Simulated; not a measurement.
C10H24O6Ti (cis-Ti(OEt)2(moe)2)

The calculation's input:

```
crystal:
  periodic: [false, false, false]
  atoms:
    - {symbol: Ti, position_ang: [-0.384134, -0.788306, 0.251547]}
    - {symbol: O, position_ang: [-0.492459, -1.215499, 2.001727]}
    - {symbol: C, position_ang: [-1.502546, -1.151569, 2.979442]}
    - {symbol: C, position_ang: [-1.425054, 0.154729, 3.763650]}
    - {symbol: H, position_ang: [-2.504380, -1.250726, 2.495628]}
    - {symbol: H, position_ang: [-1.384968, -2.021379, 3.668047]}
    - {symbol: H, position_ang: [-2.220919, 0.203369, 4.535420]}
    - {symbol: H, position_ang: [-0.441550, 0.249751, 4.267964]}
    - {symbol: H, position_ang: [-1.540030, 1.018642, 3.077567]}
    - {symbol: O, position_ang: [1.373128, -0.160907, 0.128926]}
    - {symbol: C, position_ang: [2.502285, -0.912557, 0.507671]}
    - {symbol: C, position_ang: [3.789322, -0.144925, 0.220340]}
    - {symbol: H, position_ang: [2.448610, -1.164050, 1.596439]}
    - {symbol: H, position_ang: [2.515712, -1.892623, -0.032612]}
    - {symbol: H, position_ang: [4.678438, -0.737880, 0.519011]}
    - {symbol: H, position_ang: [3.878085, 0.089289, -0.861000]}
    - {symbol: H, position_ang: [3.811058, 0.813880, 0.778602]}
    - {symbol: O, position_ang: [-2.133127, -0.295690, -0.158045]}
    - {symbol: C, position_ang: [-2.793641, 0.927094, -0.107348]}
    - {symbol: C, position_ang: [-1.781339, 2.056221, -0.296705]}
    - {symbol: O, position_ang: [-0.639615, 1.662288, 0.457780]}
    - {symbol: C, position_ang: [0.417311, 2.606500, 0.484022]}
    - {symbol: H, position_ang: [-3.307043, 1.053371, 0.878478]}
    - {symbol: H, position_ang: [-3.581862, 1.004035, -0.894183]}
    - {symbol: H, position_ang: [-2.178766, 3.033804, 0.063688]}
    - {symbol: H, position_ang: [-1.497430, 2.168087, -1.370985]}
    - {symbol: H, position_ang: [0.692524, 2.934658, -0.544307]}
    - {symbol: H, position_ang: [0.130772, 3.500113, 1.082973]}
    - {symbol: H, position_ang: [1.286005, 2.092481, 0.931945]}
    - {symbol: O, position_ang: [-0.281217, -2.429103, -0.574430]}
    - {symbol: C, position_ang: [-0.581005, -2.653679, -1.924726]}
    - {symbol: C, position_ang: [0.214103, -1.697319, -2.801918]}
    - {symbol: O, position_ang: [-0.130624, -0.375911, -2.398680]}
    - {symbol: C, position_ang: [0.769453, 0.603272, -2.875512]}
    - {symbol: H, position_ang: [-1.671946, -2.502509, -2.115719]}
    - {symbol: H, position_ang: [-0.331025, -3.702698, -2.209945]}
    - {symbol: H, position_ang: [-0.013622, -1.850722, -3.885414]}
    - {symbol: H, position_ang: [1.306883, -1.871055, -2.648639]}
    - {symbol: H, position_ang: [1.782587, 0.475081, -2.431135]}
    - {symbol: H, position_ang: [0.843795, 0.578742, -3.987713]}
    - {symbol: H, position_ang: [0.378222, 1.593714, -2.571881]}
basis:
  gaussian: {orbitals: def2-TZVP, fitting: {mean_field: def2-universal-jkfit}, initial_orbitals: start.molden}
hamiltonian: {xc: pbe0, dispersion: d4}
scf: {omitted_lower_state_checks: [starts]}
output: {forces: true, orbitals: {seedname: orbitals}}
```

Run with:

```sh
dft run in.yaml --threads 2 --pin off --events-out ev --progress --plain --max-ram 22528MiB --backend cuda --devices 0, --max-vram 18GiB
```

Geometry: PBE-D4/def2-SVP; not at a stationary point (largest force 0.6 eV/Å).

All numbers below come from an electronic-structure code, RKS PBE0-D4/def2-TZVP.

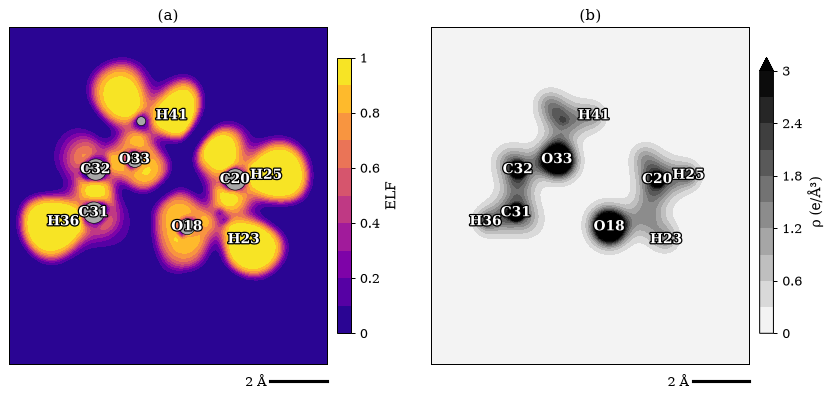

Figure 1. (a) electron localisation function; (b) electron density on the plane of atoms C31, C32 and O33. Grey discs cover the atomic cores in the ELF map.

Q: What does the map show?

A: The section cuts through O, C and H sites. C–C (1.52 Å): ρ at the midpoint is about 1.7 e/Å³; the ELF peaks at about 0.95 between the atoms: localised, covalent bonding. C–H (1.12 Å): ρ is about 2 e/Å³ halfway; the ELF climbs to about 1 towards the hydrogen, as it does in any bond to H; a covalent bond by its length.

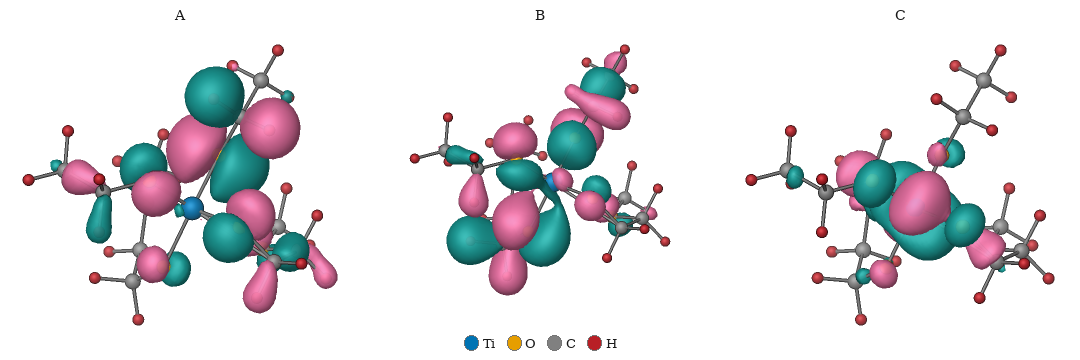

Figure 2. Three frontier orbitals at ±0.08 Å⁻³ᐟ² (teal and pink are the two phases), in no order.

Q: Which picture is the HOMO−1, the HOMO and the LUMO?

A: B is the HOMO−1 (−7.35 eV). By Hirshfeld shares it lies mainly on O18 (about 30 %), O10 (about 20 %), O2 (about 10 %) and C19 (about 5 %). A is the HOMO (−6.94 eV). By Hirshfeld shares it lies mainly on O10 (about 40 %), O30 (about 10 %), C11 (about 10 %) and O2 (about 10 %). C is the LUMO (−0.79 eV). Its weight (Hirshfeld) is mainly on Ti1 (about 75 %) and O2 (about 10 %).

Q: What is the HOMO–LUMO gap?

A: 6.15 eV between the orbital energies.

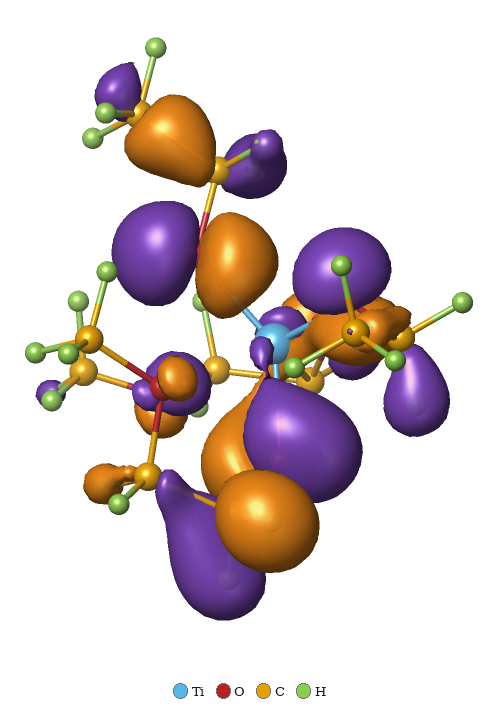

Figure 3. The HOMO−1 at ±0.08 Å⁻³ᐟ² (orange and purple are the two phases), seen at an oblique angle.

Q: What is the character of this orbital?

A: It lies mainly on O18 (about 30 %), O10 (about 20 %), O2 (about 10 %) and C19 (about 5 %). Its energy is −7.35 eV.

The PBE0-D4/def2-TZVP single point behind this (41 atoms in its input) needed 11 s on one NVIDIA H100 GPU, with 2 threads of AMD EPYC 7R13. The host and GPU were shared, and the program was a development build.
